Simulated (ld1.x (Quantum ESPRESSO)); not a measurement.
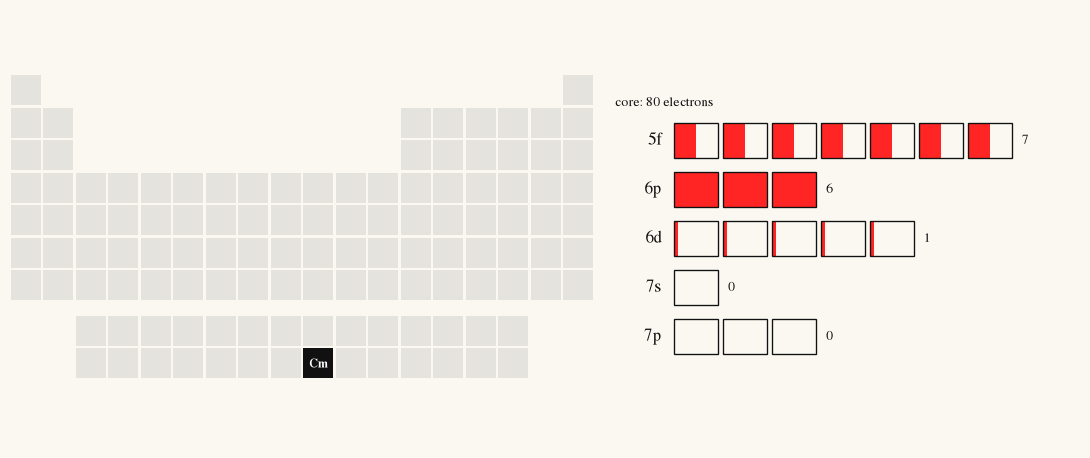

Left, the place of curium in the periodic table; right, the valence shells of the reference configuration: a box for each of the 2l + 1 orbitals, shaded by the share of the shell that is filled, with the electron count at the right.

Pseudopotential generation for Cm (part 1 of 2)

- system: curium (Cm, Z = 96), core [Xe] 4f14 5d10 6s2, reference valence 5f7 6p6 6d1 7s0 7p0 (an ion of charge +2), valence charge 16.
- method: TM semilocal potential, PBEsol, scalar-relativistic, made with ld1.x (Quantum ESPRESSO) 7.5

## Key numbers

- outcome: generated; ld1.x warns of wrong node counts
- cutoffs needed: 110 Ry and 140 Ry (the cutoffs, on a coarse ladder, from which the occupation-weighted sum of valence levels, in a spherical-Bessel basis at the reference potential, stays within 10 and 1 mRy of its value at 400 Ry); ghost states and empty shells don't enter this sum
- ghost test: no ghost state below the valence levels in the p, d, f, s channels (spherical-Bessel basis up to 400 Ry, 20 bohr box)
- largest excitation error: -183 meV (all-electron minus pseudo) for 5f7 6p5 6d1 7s2 7p0, out of 7 test configurations
- range over which the phases arctan(r u′/u) at the test radius agree within 0.05 rad (a looser test near the poles than one of phase shifts): s: up to about 0.3 Ry; p: up to about -1.2 Ry; d: up to about 0.6 Ry; f: up to about 2.8 Ry
- hardware: 1 CPU thread, shared host
- wall time: 2.5 s

## Notes

ld1.x warns that it found 0 nodes in place of 1 for the p state with pseudo n = 3. It picks states by counting nodes, so it can end on another state than the one meant.

## The input
```
 &input
   title='Cm', zed=96., rel=1, dft='PBESOL', iswitch=3,
   config='[Rn] 5f7 6d1 7s0 7p0',
   nld=4, rlderiv=3.60, eminld=-5.0, emaxld=5.0, deld=0.02
 /
 &inputp
   pseudotype=1, tm=.true., lloc=0,
   nlcc=.true., new_core_ps=.true., rcore=0.95,
   file_pseudopw='Cm.pp', file_wfcaegen='ae.wfc', file_wfcncgen='nc.wfc'
 /
4
6P  2  1   6.00   0.00  2.65  2.65  0.0
6D  3  2   1.00   0.00  3.30  3.30  0.0
5F  4  3   7.00   0.00  1.70  1.70  0.0
7S  1  0   0.00   0.00  2.65  2.65  0.0
 &test
   configts(1)='5f7 6p6 6d1 7s0 7p0'
 /
```

## Input of the test run
```
 &input
   title='Cm', zed=96., rel=1, dft='PBESOL', iswitch=2,
   config='[Rn] 5f7 6d1 7s0 7p0'
 /
 &test
   file_pseudo='Cm.pp', nconf=8,
   configts(1)='5f7 6p6 6d1 7s0 7p0',
   configts(2)='5f7 6p6 6d1 7s2 7p0',
   configts(3)='5f7 6p6 6d1 7s1 7p0',
   configts(4)='5f7 6p6 6d0 7s0 7p0',
   configts(5)='5f7 6p6 6d2 7s1 7p0',
   configts(6)='5f7 6p5 6d1 7s2 7p0',
   configts(7)='5f7 6p6 6d2 7s0 7p0',
   configts(8)='5f7 6p6 6d1.5 7s1.5 7p0'
 /
```

Command:
```bash
ld1.x < Cm.in > Cm.out
```

## Log
```
     Program LD1 v.7.5
     --------------------------- All-electron run ----------------------------

     Cm
     scalar relativistic calculation

     atomic number is 96.00
     dft =PBESOL   lsd =0 sic =0 latt =0  beta=0.20 tr2=1.0E-14
     Exchange-correlation= PBESOL
                           (   1   4  10   8   0   0   0)
     mesh =1295 r(mesh) = 100.54967 a.u. xmin = -7.00 dx = 0.01250
     1 Ry =  13.60569312 eV, c = 137.03599908

     n l     nl                  e(Ry)          e(Ha)          e(eV)
     1 0     1S 1( 2.00)     -9478.3007     -4739.1503   -128958.8500
     2 0     2S 1( 2.00)     -1802.6708      -901.3354    -24526.5850
     2 1     2P 1( 6.00)     -1472.5885      -736.2942    -20035.5869
     3 0     3S 1( 2.00)      -462.3062      -231.1531     -6289.9956
     3 1     3P 1( 6.00)      -371.7000      -185.8500     -5057.2363
     4 0     4S 1( 2.00)      -121.6588       -60.8294     -1655.2523
     4 1     4P 1( 6.00)       -92.1424       -46.0712     -1253.6619
     3 2     3D 1(10.00)      -298.6696      -149.3348     -4063.6070
     5 0     5S 1( 2.00)       -28.5309       -14.2654      -388.1826
     5 1     5P 1( 6.00)       -19.2032        -9.6016      -261.2730
     4 2     4D 1(10.00)       -64.3776       -32.1888      -875.9024
     6 0     6S 1( 2.00)        -5.1477        -2.5738       -70.0375
     5 2     5D 1(10.00)        -9.9124        -4.9562      -134.8644
     4 3     4F 1(14.00)       -35.5903       -17.7951      -484.2303
     6 1     6P 1( 6.00)        -2.9284        -1.4642       -39.8422
     5 3     5F 1( 7.00)        -1.5194        -0.7597       -20.6727
     6 2     6D 1( 1.00)        -1.0658        -0.5329       -14.5014
     7 0     7S 1( 0.00)        -1.1604        -0.5802       -15.7877
     7 1     7P 1( 0.00)        -0.7606        -0.3803       -10.3485

     final scf error:  2.3E-15 reached in  35 iterations

     Etot =  -62435.007173 Ry,  -31217.503586 Ha, -849471.547727 eV

     Ekin =   75002.952099 Ry,   37501.476049 Ha, 1020467.149573 eV
     Encl = -159399.260654 Ry,  -79699.630327 Ha,-2168737.424494 eV
     Eh   =   22965.959678 Ry,   11482.979839 Ha,  312467.799652 eV
     Exc  =   -1004.658295 Ry,    -502.329148 Ha,  -13669.072458 eV

     normalization and overlap integrals

     s(1S/1S) =  1.000000  <r> =   0.0128  <r2> =    0.0002  r(max) =   0.0075
     s(2S/2S) =  1.000000  <r> =   0.0536  <r2> =    0.0034  r(max) =   0.0450
     s(2P/2P) =  1.000000  <r> =   0.0507  <r2> =    0.0031  r(max) =   0.0392
     s(3S/3S) =  1.000000  <r> =   0.1386  <r2> =    0.0220  r(max) =   0.1285
     s(3P/3P) =  1.000000  <r> =   0.1439  <r2> =    0.0241  r(max) =   0.1318
     s(4S/4S) =  1.000000  <r> =   0.2987  <r2> =    0.1006  r(max) =   0.2860
     s(4P/4P) =  1.000000  <r> =   0.3239  <r2> =    0.1190  r(max) =   0.3082
     s(3D/3D) =  1.000000  <r> =   0.1312  <r2> =    0.0201  r(max) =   0.1079
     s(5S/5S) =  1.000000  <r> =   0.6126  <r2> =    0.4194  r(max) =   0.5831
     s(5P/5P) =  1.000000  <r> =   0.6923  <r2> =    0.5377  r(max) =   0.6526
     s(4D/4D) =  1.000000  <r> =   0.3352  <r2> =    0.1291  r(max) =   0.3082
     s(6S/6S) =  1.000000  <r> =   1.3425  <r2> =    2.0130  r(max) =   1.2345
     s(5D/5D) =  1.000000  <r> =   0.8045  <r2> =    0.7347  r(max) =   0.7303
     s(4F/4F) =  1.000000  <r> =   0.3275  <r2> =    0.1250  r(max) =   0.2653
     s(6P/6P) =  1.000000  <r> =   1.6699  <r2> =    3.1340  r(max) =   1.4891
     s(5F/5F) =  1.000000  <r> =   1.2162  <r2> =    1.8072  r(max) =   0.9145
     s(6D/6D) =  1.000000  <r> =   2.5908  <r2> =    7.7231  r(max) =   2.1131
     s(7S/7S) =  1.000000  <r> =   3.3025  <r2> =   12.1595  r(max) =   2.9614
     s(7P/7P) =  1.000000  <r> =   4.3169  <r2> =   20.7629  r(max) =   3.8987

     ------------------------ End of All-electron run ------------------------

     --------------------- Generating NC pseudopotential ---------------------

      Generating local pot.: lloc=0, matching radius rcloc =   2.6500

      Computing core charge for nlcc:

       r > 0.96 : true rho core
      Core charge pseudized with two Bessel functions
      Integrated core pseudo-charge :  30.98

      Wfc   6P  rcut= 2.680  Using Troullier-Martins method

      Wfc   6D  rcut= 3.273  Using Troullier-Martins method

      Wfc   5F  rcut= 1.709  Using Troullier-Martins method

     ------------------- End of pseudopotential generation -------------------

     --------------------------- All-electron run ----------------------------

     Cm
     scalar relativistic calculation

     atomic number is 96.00
     dft =PBESOL   lsd =0 sic =0 latt =0  beta=0.20 tr2=1.0E-14
     Exchange-correlation= PBESOL
                           (   1   4  10   8   0   0   0)
     mesh =1295 r(mesh) = 100.54967 a.u. xmin = -7.00 dx = 0.01250
     1 Ry =  13.60569312 eV, c = 137.03599908

     n l     nl                  e(Ry)          e(Ha)          e(eV)
     1 0     1S 1( 2.00)     -9478.3007     -4739.1503   -128958.8500
     2 0     2S 1( 2.00)     -1802.6708      -901.3354    -24526.5850
     2 1     2P 1( 6.00)     -1472.5885      -736.2942    -20035.5869
     3 0     3S 1( 2.00)      -462.3062      -231.1531     -6289.9956
     3 1     3P 1( 6.00)      -371.7000      -185.8500     -5057.2363
     4 0     4S 1( 2.00)      -121.6588       -60.8294     -1655.2523
     4 1     4P 1( 6.00)       -92.1424       -46.0712     -1253.6619
     3 2     3D 1(10.00)      -298.6696      -149.3348     -4063.6070
     5 0     5S 1( 2.00)       -28.5309       -14.2654      -388.1826
     5 1     5P 1( 6.00)       -19.2032        -9.6016      -261.2730
     4 2     4D 1(10.00)       -64.3776       -32.1888      -875.9024
     6 0     6S 1( 2.00)        -5.1477        -2.5738       -70.0375
     5 2     5D 1(10.00)        -9.9124        -4.9562      -134.8644
     4 3     4F 1(14.00)       -35.5903       -17.7951      -484.2303
     6 1     6P 1( 6.00)        -2.9284        -1.4642       -39.8422
     5 3     5F 1( 7.00)        -1.5194        -0.7597       -20.6727
     6 2     6D 1( 1.00)        -1.0658        -0.5329       -14.5014
     7 0     7S 1( 0.00)        -1.1604        -0.5802       -15.7877
     7 1     7P 1( 0.00)        -0.7606        -0.3803       -10.3485

     final scf error:  2.3E-15 reached in  35 iterations

     Etot =  -62435.007173 Ry,  -31217.503586 Ha, -849471.547727 eV

     Ekin =   75002.952099 Ry,   37501.476049 Ha, 1020467.149573 eV
     Encl = -159399.260654 Ry,  -79699.630327 Ha,-2168737.424494 eV
     Eh   =   22965.959678 Ry,   11482.979839 Ha,  312467.799652 eV
     Exc  =   -1004.658295 Ry,    -502.329148 Ha,  -13669.072458 eV

     normalization and overlap integrals

     s(1S/1S) =  1.000000  <r> =   0.0128  <r2> =    0.0002  r(max) =   0.0075
     s(2S/2S) =  1.000000  <r> =   0.0536  <r2> =    0.0034  r(max) =   0.0450
     s(2P/2P) =  1.000000  <r> =   0.0507  <r2> =    0.0031  r(max) =   0.0392
     s(3S/3S) =  1.000000  <r> =   0.1386  <r2> =    0.0220  r(max) =   0.1285
     s(3P/3P) =  1.000000  <r> =   0.1439  <r2> =    0.0241  r(max) =   0.1318
     s(4S/4S) =  1.000000  <r> =   0.2987  <r2> =    0.1006  r(max) =   0.2860
     s(4P/4P) =  1.000000  <r> =   0.3239  <r2> =    0.1190  r(max) =   0.3082
     s(3D/3D) =  1.000000  <r> =   0.1312  <r2> =    0.0201  r(max) =   0.1079
     s(5S/5S) =  1.000000  <r> =   0.6126  <r2> =    0.4194  r(max) =   0.5831
     s(5P/5P) =  1.000000  <r> =   0.6923  <r2> =    0.5377  r(max) =   0.6526
     s(4D/4D) =  1.000000  <r> =   0.3352  <r2> =    0.1291  r(max) =   0.3082
     s(6S/6S) =  1.000000  <r> =   1.3425  <r2> =    2.0130  r(max) =   1.2345
     s(5D/5D) =  1.000000  <r> =   0.8045  <r2> =    0.7347  r(max) =   0.7303
     s(4F/4F) =  1.000000  <r> =   0.3275  <r2> =    0.1250  r(max) =   0.2653
     s(6P/6P) =  1.000000  <r> =   1.6699  <r2> =    3.1340  r(max) =   1.4891
     s(5F/5F) =  1.000000  <r> =   1.2162  <r2> =    1.8072  r(max) =   0.9145
     s(6D/6D) =  1.000000  <r> =   2.5908  <r2> =    7.7231  r(max) =   2.1131
     s(7S/7S) =  1.000000  <r> =   3.3025  <r2> =   12.1595  r(max) =   2.9614
     s(7P/7P) =  1.000000  <r> =   4.3169  <r2> =   20.7629  r(max) =   3.8987

     ------------------------ End of All-electron run ------------------------

     Computing logarithmic derivative in   3.59456

       Warning: n=3, l=1 expected 1 nodes, found 0
       Setting wfc to zero for this iteration
       (This warning will only be printed once per wavefunction)

     Computing logarithmic derivative in   3.59456
     Computing the partial wave expansion
       no projector for channel:   0
     R is outside the sphere for l=    1 j= 0.00
     R is outside the sphere for l=    2 j= 0.00
     R is outside the sphere for l=    3 j= 0.00

     ---------------------- Testing the pseudopotential ----------------------

     Cm
     scalar relativistic calculation

     atomic number is 96.00   valence charge is 16.00
     dft =PBESOL   lsd =0 sic =0 latt =0  beta=0.20 tr2=1.0E-14
     mesh =1295 r(mesh) = 100.54967 xmin = -7.00 dx = 0.01250

     n l     nl             e AE (Ry)        e PS (Ry)    De AE-PS (Ry)
     4 3     5F   1( 7.00)       -1.51942       -1.51942        0.00000
     2 1     6P   1( 6.00)       -2.92835       -2.92835        0.00000
     3 2     6D   1( 1.00)       -1.06583       -1.06583        0.00000
     1 0     7S   1( 0.00)       -1.16038       -1.16038        0.00000
     3 1     7P   1( 0.00)       -0.76060       -0.76060        0.00000

     eps = 4.2E-17  iter =  6

     Etot =  -62435.007173 Ry,  -31217.503586 Ha, -849471.547727 eV
     Etotps =  -240.322144 Ry,    -120.161072 Ha,   -3269.749342 eV

     Ekin =     114.439228 Ry,      57.219614 Ha,    1557.025011 eV
     Encl =    -217.303561 Ry,    -108.651781 Ha,   -2956.565566 eV
     Ehrt =     118.145560 Ry,      59.072780 Ha,    1607.452229 eV
     Ecxc =    -120.211505 Ry,     -60.105752 Ha,   -1635.560846 eV
     (Ecc =     -95.564117 Ry,     -47.782058 Ha,   -1300.216045 eV)
     Epseu=    -135.391865 Ry,     -67.695933 Ha,   -1842.100170 eV

     ---------------------- End of pseudopotential test ----------------------
```

## Output of the test run (extracts)
```
     ---------------------- Testing the pseudopotential ----------------------

     Cm
     scalar relativistic calculation

     atomic number is 96.00   valence charge is 16.00
     dft =PBESOL   lsd =0 sic =0 latt =0  beta=0.20 tr2=1.0E-14
     mesh =1295 r(mesh) = 100.54967 xmin = -7.00 dx = 0.01250

     n l     nl             e AE (Ry)        e PS (Ry)    De AE-PS (Ry)
     4 3     5F   1( 7.00)       -1.51942       -1.51942        0.00000
     2 1     6P   1( 6.00)       -2.92835       -2.92835        0.00000
     3 2     6D   1( 1.00)       -1.06583       -1.06583        0.00000
     1 0     7S   1( 0.00)       -1.16038       -1.16038        0.00000
     3 1     7P   1( 0.00)       -0.76060       -0.76060        0.00000

     eps = 1.3E-15  iter = 16

     Etot =  -62435.007173 Ry,  -31217.503586 Ha, -849471.547727 eV
     Etotps =  -240.322145 Ry,    -120.161072 Ha,   -3269.749351 eV

     Ekin =     114.439025 Ry,      57.219512 Ha,    1557.022252 eV
     Encl =    -217.303561 Ry,    -108.651781 Ha,   -2956.565566 eV
     Ehrt =     118.145560 Ry,      59.072780 Ha,    1607.452228 eV
     Ecxc =    -120.211505 Ry,     -60.105752 Ha,   -1635.560846 eV
     (Ecc =     -95.564117 Ry,     -47.782058 Ha,   -1300.216045 eV)
     Epseu=    -135.391663 Ry,     -67.695832 Ha,   -1842.097420 eV

     ---------------------- End of pseudopotential test ----------------------

     ---------------------- Testing the pseudopotential ----------------------

     Cm
     scalar relativistic calculation

     atomic number is 96.00   valence charge is 16.00
     dft =PBESOL   lsd =0 sic =0 latt =0  beta=0.20 tr2=1.0E-14
     mesh =1295 r(mesh) = 100.54967 xmin = -7.00 dx = 0.01250

     n l     nl             e AE (Ry)        e PS (Ry)    De AE-PS (Ry)
     4 3     5F   1( 7.00)       -0.50037       -0.51412        0.01375  !
     2 1     6P   1( 6.00)       -1.90919       -1.91703        0.00784  !
     3 2     6D   1( 1.00)       -0.14932       -0.15047        0.00115
     1 0     7S   1( 2.00)       -0.33498       -0.33523        0.00025
     3 1     7P   1( 0.00)       -0.07955       -0.07955        0.00000

     eps = 8.3E-15  iter = 16

     Etot =  -62436.475993 Ry,  -31218.237997 Ha, -849491.532048 eV
     Etotps =  -241.791726 Ry,    -120.895863 Ha,   -3289.744025 eV
     dEtot_ae =      -1.468821 Ry
     dEtot_ps =      -1.469581 Ry,   Delta E=       0.000761 Ry

     Ekin =     113.885447 Ry,      56.942724 Ha,    1549.490444 eV
     Encl =    -233.737434 Ry,    -116.868717 Ha,   -3180.159793 eV
     Ehrt =     133.179016 Ry,      66.589508 Ha,    1811.992824 eV
     Ecxc =    -120.822886 Ry,     -60.411443 Ha,   -1643.879103 eV
     (Ecc =     -95.564117 Ry,     -47.782058 Ha,   -1300.216045 eV)
     Epseu=    -134.295870 Ry,     -67.147935 Ha,   -1827.188396 eV

     ---------------------- End of pseudopotential test ----------------------

     ---------------------- Testing the pseudopotential ----------------------

     Cm
     scalar relativistic calculation

     atomic number is 96.00   valence charge is 16.00
     dft =PBESOL   lsd =0 sic =0 latt =0  beta=0.20 tr2=1.0E-14
     mesh =1295 r(mesh) = 100.54967 xmin = -7.00 dx = 0.01250

     n l     nl             e AE (Ry)        e PS (Ry)    De AE-PS (Ry)
     4 3     5F   1( 7.00)       -0.97332       -0.98135        0.00803  !
     2 1     6P   1( 6.00)       -2.38313       -2.38748        0.00435
     3 2     6D   1( 1.00)       -0.57819       -0.57877        0.00058
     1 0     7S   1( 1.00)       -0.72878       -0.72869       -0.00009
     3 1     7P   1( 0.00)       -0.39938       -0.39938        0.00000

     eps = 6.7E-15  iter = 13

     Etot =  -62435.948403 Ry,  -31217.974202 Ha, -849484.353815 eV
     Etotps =  -241.263721 Ry,    -120.631860 Ha,   -3282.560145 eV
     dEtot_ae =      -0.941230 Ry
     dEtot_ps =      -0.941576 Ry,   Delta E=       0.000346 Ry

     Ekin =     114.107163 Ry,      57.053581 Ha,    1552.507038 eV
     Encl =    -226.092471 Ry,    -113.046235 Ha,   -3076.144772 eV
     Ehrt =     125.968145 Ry,      62.984073 Ha,    1713.883929 eV
     Ecxc =    -120.523599 Ry,     -60.261799 Ha,   -1639.807097 eV
     (Ecc =     -95.564117 Ry,     -47.782058 Ha,   -1300.216045 eV)
     Epseu=    -134.722959 Ry,     -67.361480 Ha,   -1832.999243 eV

     ---------------------- End of pseudopotential test ----------------------

     ---------------------- Testing the pseudopotential ----------------------

     Cm
     scalar relativistic calculation

     atomic number is 96.00   valence charge is 16.00
     dft =PBESOL   lsd =0 sic =0 latt =0  beta=0.20 tr2=1.0E-14
     mesh =1295 r(mesh) = 100.54967 xmin = -7.00 dx = 0.01250

     n l     nl             e AE (Ry)        e PS (Ry)    De AE-PS (Ry)
     4 3     5F   1( 7.00)       -2.25877       -2.25591       -0.00286
     2 1     6P   1( 6.00)       -3.65394       -3.65412        0.00018
     3 2     6D   1( 0.00)       -1.69603       -1.69793        0.00190
     1 0     7S   1( 0.00)       -1.69916       -1.70070        0.00155
     3 1     7P   1( 0.00)       -1.20874       -0.36262       -0.84612  !

     eps = 1.1E-15  iter = 12

     Etot =  -62433.632361 Ry,  -31216.816181 Ha, -849452.842462 eV
     Etotps =  -238.945995 Ry,    -119.472997 Ha,   -3251.025877 eV
     dEtot_ae =       1.374812 Ry
     dEtot_ps =       1.376150 Ry,   Delta E=      -0.001338 Ry

     Ekin =     113.993982 Ry,      56.996991 Ha,    1550.967132 eV
     Encl =    -206.130476 Ry,    -103.065238 Ha,   -2804.547995 eV
     Ehrt =     108.137381 Ry,      54.068691 Ha,    1471.284028 eV
     Ecxc =    -119.676800 Ry,     -59.838400 Ha,   -1628.285810 eV
     (Ecc =     -95.564117 Ry,     -47.782058 Ha,   -1300.216045 eV)
     Epseu=    -135.270083 Ry,     -67.635041 Ha,   -1840.443232 eV

     ---------------------- End of pseudopotential test ----------------------

     ---------------------- Testing the pseudopotential ----------------------

     Cm
     scalar relativistic calculation

     atomic number is 96.00   valence charge is 16.00
     dft =PBESOL   lsd =0 sic =0 latt =0  beta=0.20 tr2=1.0E-14
     mesh =1295 r(mesh) = 100.54967 xmin = -7.00 dx = 0.01250

     n l     nl             e AE (Ry)        e PS (Ry)    De AE-PS (Ry)
     4 3     5F   1( 7.00)       -0.44587       -0.45417        0.00830  !
     2 1     6P   1( 6.00)       -1.85690       -1.86127        0.00437
     3 2     6D   1( 2.00)       -0.12178       -0.12202        0.00024
     1 0     7S   1( 1.00)       -0.31591       -0.31640        0.00048
     3 1     7P   1( 0.00)       -0.07512       -0.07512        0.00000

     eps = 6.0E-15  iter = 14

     Etot =  -62436.286016 Ry,  -31218.143008 Ha, -849488.947275 eV
     Etotps =  -241.601818 Ry,    -120.800909 Ha,   -3287.160198 eV
     dEtot_ae =      -1.278843 Ry
     dEtot_ps =      -1.279674 Ry,   Delta E=       0.000830 Ry

     Ekin =     114.375186 Ry,      57.187593 Ha,    1556.153675 eV
     Encl =    -234.382497 Ry,    -117.191249 Ha,   -3188.936333 eV
     Ehrt =     134.032595 Ry,      67.016298 Ha,    1823.606358 eV
     Ecxc =    -120.893479 Ry,     -60.446740 Ha,   -1644.839580 eV
     (Ecc =     -95.564117 Ry,     -47.782058 Ha,   -1300.216045 eV)
     Epseu=    -134.733622 Ry,     -67.366811 Ha,   -1833.144318 eV

     ---------------------- End of pseudopotential test ----------------------
```

(Continued in part 2.)
